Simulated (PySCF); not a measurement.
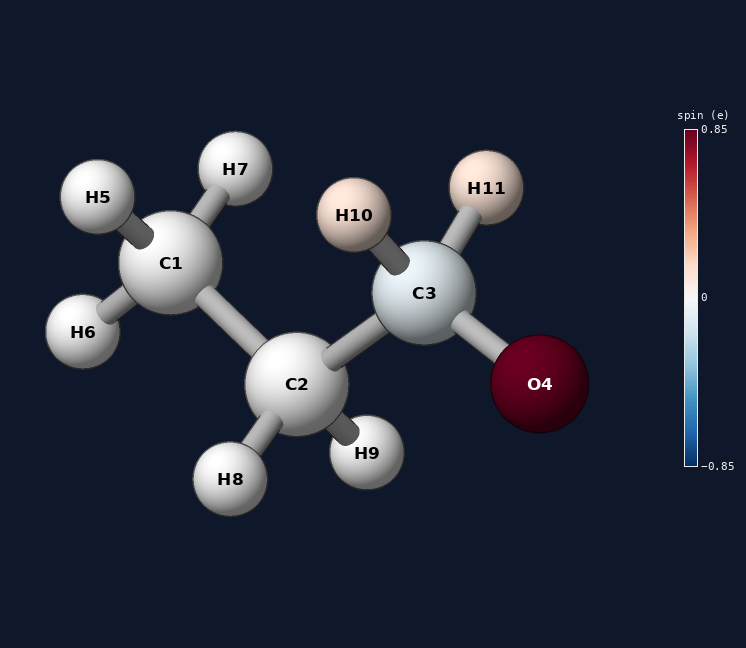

Atoms are coloured by their Mulliken spin populations. State: neutral, doublet. The geometry was computed by an optimisation with GFN2-xTB. No frequency run is at hand to confirm it as a minimum. Level of theory: UKS B3LYP, pcH-1 on C H O, non-relativistic (PySCF 2.14.0).

Q: Which atom carries the largest spin population?

A: O4 (0.84 e).

Q: Which atom has the lowest spin population?

A: C3 (−0.08 e); a negative value comes from spin polarisation.

List the Mulliken spin populations.

| atom | value (e) |
| --- | --- |
| C1 | 0.00 |
| C2 | 0.00 |
| C3 | −0.08 |
| O4 | 0.84 |
| H5 | 0.00 |
| H6 | 0.00 |
| H7 | 0.00 |
| H8 | 0.00 |
| H9 | 0.00 |
| H10 | 0.12 |
| H11 | 0.12 |

The run warned: orbitally degenerate or nearly so: second-order g, spin-orbit hyperfine and D do not apply.

Mulliken values depend strongly on the basis set.

Time and hardware: the PySCF run behind this (11 atoms in its input) needed 17 s (wall time) on one thread of Arm Neoverse V1, with a peak memory of 0.54 GiB. The host was shared, so the time is rough.
